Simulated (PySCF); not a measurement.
# C7H10OSi: what the fields show

```yaml
atoms:
  - { symbol: C, position_ang: [-0.3706, 2.8232, 0.8406] }
  - { symbol: C, position_ang: [-0.6169, 1.7499, 0.3321] }
  - { symbol: C, position_ang: [-0.8984, 0.4578, -0.2650] }
  - { symbol: C, position_ang: [-1.9300, -0.3714, 0.4743] }
  - { symbol: C, position_ang: [-1.6839, -1.6719, 0.6840] }
  - { symbol: C, position_ang: [-0.3885, -2.2696, 0.2030] }
  - { symbol: Si, position_ang: [0.5947, -0.7488, -0.3035] }
  - { symbol: O, position_ang: [1.7425, -0.4395, 0.8507] }
  - { symbol: C, position_ang: [2.7284, 0.5561, 0.8053] }
  - { symbol: H, position_ang: [-0.1575, 3.7770, 1.2853] }
  - { symbol: H, position_ang: [-1.2305, 0.6204, -1.3101] }
  - { symbol: H, position_ang: [-2.8539, 0.1060, 0.8155] }
  - { symbol: H, position_ang: [-2.4174, -2.3004, 1.2011] }
  - { symbol: H, position_ang: [-0.5500, -2.9623, -0.6421] }
  - { symbol: H, position_ang: [0.1229, -2.8485, 0.9901] }
  - { symbol: H, position_ang: [1.2458, -0.7772, -1.6510] }
  - { symbol: H, position_ang: [3.5323, 0.2897, 1.5091] }
  - { symbol: H, position_ang: [3.1752, 0.6532, -0.2016] }
  - { symbol: H, position_ang: [2.3183, 1.5372, 1.0959] }
```

Geometry: PBE0-D3(BJ)/def2-SVP.

These are results of PySCF, PBE0/pcSseg-1, SCF density, gas phase, non-relativistic, not measurements.

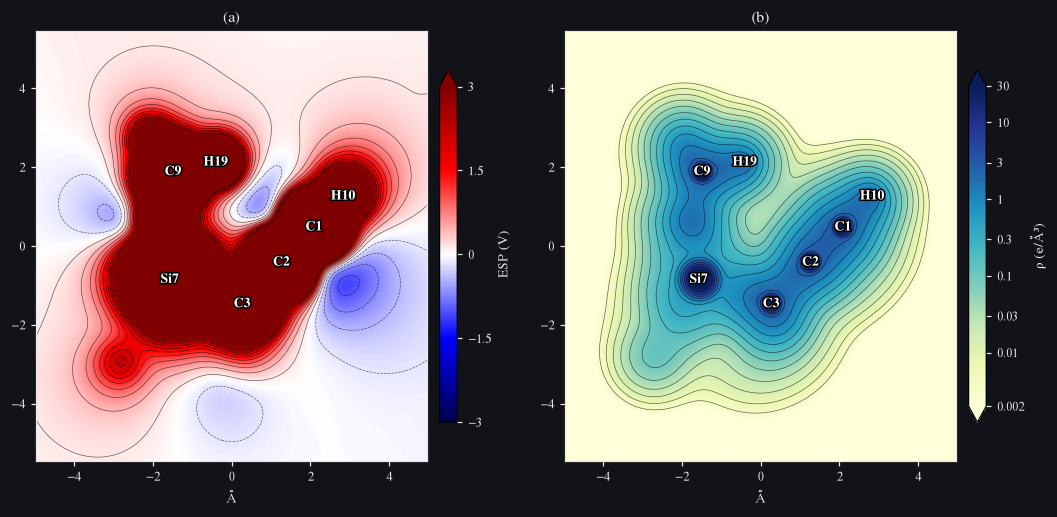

Figure 1. (a) molecular electrostatic potential; (b) electron density on the plane of atoms C2, C3 and Si7.

> What do the fields say about this system?

The section cuts through C, Si and H sites.
C–C (1.21 Å): ρ at the midpoint is about 2.6 e/Å³.
C–H (1.07 Å): the density is about 2 e/Å³ at the midpoint.
In this plane, outside the dense part of the molecule, the potential is most negative (−1.1 V) near C1.

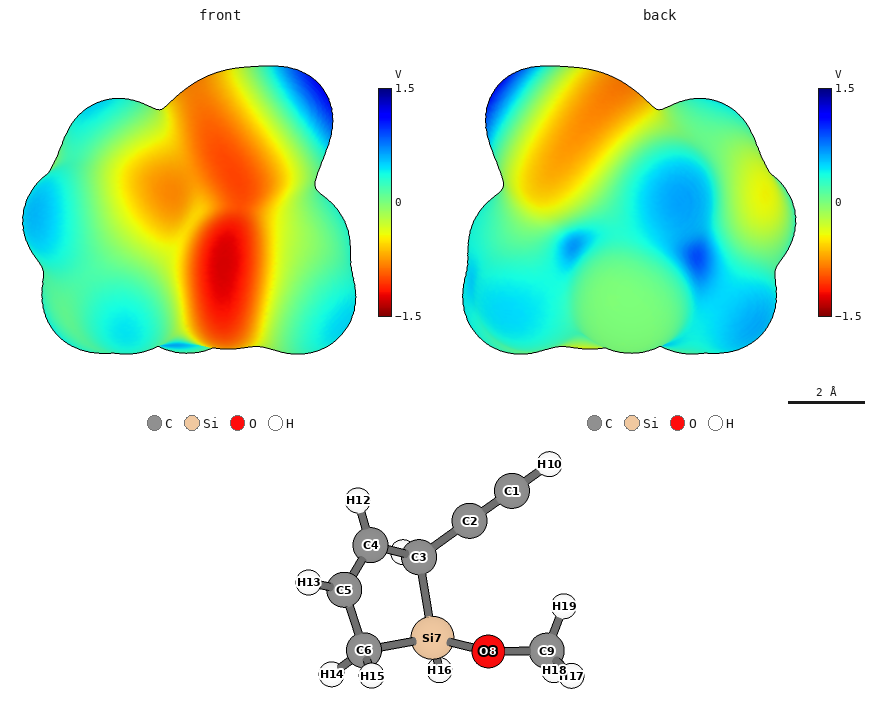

Figure 2. The electrostatic potential painted on the density surface at 0.001 e/bohr³, seen from the front and from behind; the colour scale runs from red (negative) to blue (positive). The bare structure is drawn below in the same view.

> Where is the surface potential most negative and most positive?

The most negative region (about −1.2 V) lies over O8, the most positive (about +1.1 V) over H10. O8 is a likely acceptor of a hydrogen bond.

> What dipole moment does the calculation give?

Its dipole moment is 0.87 D.

The PBE0/pcSseg-1 NMR shielding run behind this (19 atoms in its input) needed 1.9 min (wall time) on one thread of AMD EPYC, with a peak memory of 0.92 GiB. The host was shared with other jobs.
